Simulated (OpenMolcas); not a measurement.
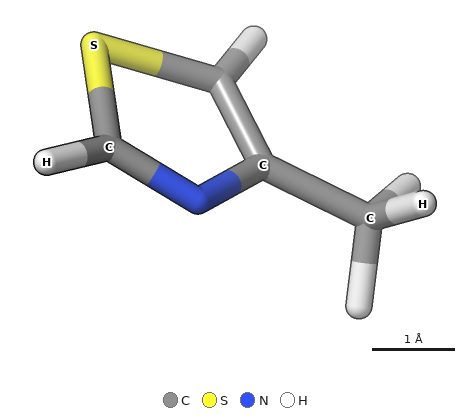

Figure 1. The structure (stick view, seen at a tilt). Bond lengths as drawn: C–C 1.36 to 1.49 Å, C–H 1.07 to 1.09 Å, C–N 1.28 to 1.36 Å and C–S 1.72 to 1.74 Å.

**Run report: C₄H₅NS (charge +1), single-point calculation (part 1 of 2)**

C₄H₅NS (4-methylthiazole), charge +1, multiplicity 2, computed with CASPT2/ANO-S-VDZ (OpenMolcas 26.06).

The geometry is that of the parent species in another charge or spin state. The geometry comes from this level: GFN2-xTB.

**Input**
```
&GATEWAY
  Coord
  11
  angstrom
  C       -0.160300      -0.672620       1.520600
  C       -0.003630      -0.077410       0.164870
  C        1.170090       0.128810      -0.494770
  S        0.892240       0.847600      -2.033380
  C       -0.805460       0.814620      -1.667740
  N       -1.105740       0.322010      -0.526770
  H        0.794970      -1.031110       1.892860
  H       -0.868400      -1.497380       1.479350
  H       -0.556430       0.073350       2.207530
  H        2.166480      -0.095810      -0.173030
  H       -1.523820       1.187950      -2.369540
  Basis=ANO-S-VDZ
  Group=NoSym
  RICD

&SEWARD

&RASSCF
  FileOrb=$CurrDir/step2.RasOrb
  Spin=2
  Nactel=5 0 0
  Inactive=23
  Ras2=6
  OrbListing=Nothing
  OrbAppear=Compact

&CASPT2
  Imaginary=0.2
```

Hardware: 1 thread of Arm Neoverse V1, 24 GiB of memory available, shared host.

Run as:
```bash
export MOLCAS_MEM=1860
pymolcas step4.inp > step4.log
```

**What the program printed**
```
--- Start Module: gateway ---

                                              &GATEWAY

                       available to each process: 1.9 GB of memory, 1 thread

++    Symmetry information:
      ---------------------

                    Character Table for C1

                             E
                    a        1  x, y, xy, Rz, z, xz, Ry, yz, Rx, I
--

++    Basis set information:
      ----------------------

      Basis set label: C.ANO-S...3S2P.

      Electronic valence basis set:
      ------------------
      Associated Effective Charge   6.000000 au
      Associated Actual Charge      6.000000 au
      Nuclear Model: Point charge

      Shell  nPrim  nBasis  Cartesian Spherical Contaminant
         s      10       3        X
         p       6       2        X

      Basis set label: S.ANO-S...4S3P.

      Electronic valence basis set:
      ------------------
      Associated Effective Charge  16.000000 au
      Associated Actual Charge     16.000000 au
      Nuclear Model: Point charge

      Shell  nPrim  nBasis  Cartesian Spherical Contaminant
         s      13       4        X
         p      10       3        X

      Basis set label: C.ANO-S...3S2P.

      Electronic valence basis set:
      ------------------
      Associated Effective Charge   6.000000 au
      Associated Actual Charge      6.000000 au
      Nuclear Model: Point charge

      Shell  nPrim  nBasis  Cartesian Spherical Contaminant
         s      10       3        X
         p       6       2        X

      Basis set label: N.ANO-S...3S2P.

      Electronic valence basis set:
      ------------------
      Associated Effective Charge   7.000000 au
      Associated Actual Charge      7.000000 au
      Nuclear Model: Point charge

      Shell  nPrim  nBasis  Cartesian Spherical Contaminant
         s      10       3        X
         p       6       2        X

      Basis set label: H.ANO-S...2S.

      Electronic valence basis set:
      ------------------
      Associated Effective Charge   1.000000 au
      Associated Actual Charge      1.000000 au
      Nuclear Model: Point charge

      Shell  nPrim  nBasis  Cartesian Spherical Contaminant
         s       7       2        X
--

++    Molecular structure info:
      -------------------------

                    ************************************************
                    **** Cartesian Coordinates / bohr, angstrom ****
                    ************************************************

     Center  Label                x              y              z                     x              y              z
        1      C1              -0.302923      -1.271068       2.873518             -0.160300      -0.672620       1.520600
        2      C2              -0.006860      -0.146284       0.311559             -0.003630      -0.077410       0.164870
        3      C3               2.211150       0.243416      -0.934980              1.170090       0.128810      -0.494770
        4      S4               1.686089       1.601732      -3.842531              0.892240       0.847600      -2.033380
        5      C5              -1.522099       1.539409      -3.151572             -0.805460       0.814620      -1.667740
        6      N6              -2.089546       0.608511      -0.995451             -1.105740       0.322010      -0.526770
        7      H7               1.502276      -1.948516       3.576987              0.794970      -1.031110       1.892860
        8      H8              -1.641038      -2.829638       2.795566             -0.868400      -1.497380       1.479350
        9      H9              -1.051500       0.138611       4.171627             -0.556430       0.073350       2.207530
       10      H10              4.094054      -0.181055      -0.326979              2.166480      -0.095810      -0.173030
       11      H11             -2.879602       2.244900      -4.477782             -1.523820       1.187950      -2.369540

                    ***************************************
                    *    InterNuclear Distances / bohr    *
                    ***************************************

               1 C1            2 C2            3 C3            4 S4            5 C5            6 N6
    1 C1       0.000000
    2 C2       2.813614        0.000000
    3 C3       4.808209        2.573964        0.000000
    4 S4       7.570631        4.814364        3.251856        0.000000
    5 C5       6.759206        4.138935        4.531007        3.282344        0.000000
    6 N6       4.657655        2.572075        4.316588        4.831953        2.416076        0.000000
    7 H7       2.052449        4.023499        5.066055        8.227229        8.160022        6.351909
    8 H8       2.055668        4.005149        6.180614        8.647032        7.380459        5.137493
    9 H9       2.057341        4.009060        6.060801        8.594292        7.470806        5.291223
   10 H10      5.546595        4.150474        2.023652        4.619061        6.517629        6.269543
   11 H11      8.546514        6.075212        6.517142        4.654326        2.024689        3.927924

               7 H7            8 H8            9 H9           10 H10          11 H11
    7 H7       0.000000
    8 H8       3.356697        0.000000
    9 H9       3.351338        3.324395        0.000000
   10 H10      5.008212        7.046742        6.842249        0.000000
   11 H11     10.082901        8.954695        9.087942        8.470319        0.000000

                    *******************************************
                    *    InterNuclear Distances / angstrom    *
                    *******************************************

               1 C1            2 C2            3 C3            4 S4            5 C5            6 N6
    1 C1       0.000000
    2 C2       1.488900        0.000000
    3 C3       2.544395        1.362083        0.000000
    4 S4       4.006206        2.547652        1.720808        0.000000
    5 C5       3.576818        2.190230        2.397706        1.736941        0.000000
    6 N6       2.464725        1.361084        2.284240        2.556960        1.278532        0.000000
    7 H7       1.086109        2.129144        2.680841        4.353662        4.318098        3.361286
    8 H8       1.087813        2.119434        3.270640        4.575812        3.905570        2.718644
    9 H9       1.088698        2.121503        3.207238        4.547903        3.953380        2.799995
   10 H10      2.935132        2.196336        1.070871        2.444302        3.448981        3.317699
   11 H11      4.522621        3.214864        3.448723        2.462963        1.071419        2.078568

               7 H7            8 H8            9 H9           10 H10          11 H11
    7 H7       0.000000
    8 H8       1.776288        0.000000
    9 H9       1.773452        1.759194        0.000000
   10 H10      2.650232        3.728975        3.620762        0.000000
   11 H11      5.335641        4.738621        4.809132        4.482300        0.000000

                    **************************************
                    *    Valence Bond Angles / degree    *
                    **************************************
                          Atom centers                 Phi
                      2 C2       1 C1       7 H7       110.58
                      2 C2       1 C1       8 H8       109.70
                      2 C2       1 C1       9 H9       109.81
                      7 H7       1 C1       8 H8       109.59
                      7 H7       1 C1       9 H9       109.26
                      8 H8       1 C1       9 H9       107.85
                      1 C1       2 C2       3 C3       126.31
                      1 C1       2 C2       6 N6       119.66
                      3 C3       2 C2       6 N6       114.03
                      2 C2       3 C3      10 H10      128.65
                      6 N6       5 C5      11 H11      124.15
                      2 C2       6 N6       5 C5       112.11

           ***************************************************************
           *              Valence Dihedral Angles / degree               *
           ***************************************************************
                    Atom centers                       Phi1     Phi2     Theta
           3 C3       2 C2       1 C1       7 H7        126.31   110.58    -6.13
           3 C3       2 C2       1 C1       8 H8        126.31   109.70  -127.11
           3 C3       2 C2       1 C1       9 H9        126.31   109.81   114.52
           6 N6       2 C2       1 C1       7 H7        119.66   110.58   174.14
           6 N6       2 C2       1 C1       8 H8        119.66   109.70    53.15
           6 N6       2 C2       1 C1       9 H9        119.66   109.81   -65.21
           1 C1       2 C2       3 C3      10 H10       126.31   128.65     0.30
           6 N6       2 C2       3 C3      10 H10       114.03   128.65  -179.95
           1 C1       2 C2       6 N6       5 C5        119.66   112.11   179.77
           3 C3       2 C2       6 N6       5 C5        114.03   112.11    -0.00
           2 C2       6 N6       5 C5      11 H11       112.11   124.15   179.97
--

            Nuclear Potential Energy            275.06236898 au

--- Stop Module: gateway /rc=_RC_ALL_IS_WELL_ ---

--- Start Module: seward ---

                                              &SEWARD

                       available to each process: 1.9 GB of memory, 1 thread

               SEWARD will generate:
                  Multipole Moment integrals up to order  2
                  Kinetic Energy integrals
                  Nuclear Attraction integrals (point charge)
                  One-Electron Hamiltonian integrals
                  Velocity integrals
                  Orbital angular momentum around (  0.2951   0.6213  -1.4324 )
                  Velocity quadrupole around (  0.2951   0.6213  -1.4324 )
                  RI decomposed two-electron repulsion integrals stored Cholesky style
                   - acCD auxiliary basis
                   - CD Threshold:   1.00E-04

                   Integrals are discarded if absolute value <: 1.00E-14
                   Integral cutoff threshold is set to       <: 1.00E-16

            Nuclear Potential Energy            275.06236898 au

      Basis set specifications :
      Symmetry species         a
      Basis functions           68

--- Stop Module: seward /rc=_RC_ALL_IS_WELL_ ---

--- Start Module: rasscf ---

                                              &RASSCF

                       available to each process: 1.9 GB of memory, 1 thread

      Header of the ONEINT file:
      --------------------------

      OrdInt status: non-squared

      Cartesian coordinates in angstrom:
      -----------------------------------------------------
      No.  Label        X            Y            Z
      -----------------------------------------------------
       1   C1        -0.16030000  -0.67262000   1.52060000
       2   C2        -0.00363000  -0.07741000   0.16487000
       3   C3         1.17009000   0.12881000  -0.49477000
       4   S4         0.89224000   0.84760000  -2.03338000
       5   C5        -0.80546000   0.81462000  -1.66774000
       6   N6        -1.10574000   0.32201000  -0.52677000
       7   H7         0.79497000  -1.03111000   1.89286000
       8   H8        -0.86840000  -1.49738000   1.47935000
       9   H9        -0.55643000   0.07335000   2.20753000
      10   H10        2.16648000  -0.09581000  -0.17303000
      11   H11       -1.52382000   1.18795000  -2.36954000
      -----------------------------------------------------
      Nuclear repulsion energy =  275.06236898

++    Wave function specifications:
      -----------------------------

      Number of closed shell electrons          46
      Number of electrons in active shells       5
      Max number of holes in RAS1 space          0
      Max nr of electrons in RAS3 space          0
      Number of inactive orbitals               23
      Number of active orbitals                  6
      Number of secondary orbitals              39
      Spin quantum number                      0.5
      State symmetry                             1
--

++    Orbital specifications:
      -----------------------

      Symmetry species                           1
                                                 a
      Frozen orbitals                            0
      Inactive orbitals                         23
      Active orbitals                            6
      RAS1 orbitals                              0
      RAS2 orbitals                              6
      RAS3 orbitals                              0
      Secondary orbitals                        39
      Deleted orbitals                           0
      Number of basis functions                 68
--

++    CI expansion specifications:
      ----------------------------

      Number of CSFs                           210
      Number of determinants                   300
      Number of root(s) required                 1
      Root chosen for geometry opt.              1
      CI root used                               1

      highest root included in the CI            1
      max. size of the explicit Hamiltonian    200
--

++    Optimization specifications:
      ----------------------------

      RASSCF algorithm: LK RI/DF
      Maximum number of macro iterations       200
      Maximum number of SX iterations          100
      Threshold for RASSCF energy            1.000E-08
      Threshold for max MO rotation          1.000E-01
      Threshold for max BLB element          1.000E-04
      Level shift parameter                  5.000E-01
      Make Quasi-Newton update
--

      The MO-coefficients are taken from the file:
      step2.RasOrb
      Title: RASSCF average (pseudo-natural) orbitals

      Total molecular charge    1.00

      ************************************************************************************************************************
      *                                            Wave function control section                                             *
      ************************************************************************************************************************
```

Time and hardware: the OpenMolcas run behind this (11 atoms in its input) took 5.4 s of wall time on one thread of Arm Neoverse V1. The machine was shared with other jobs.
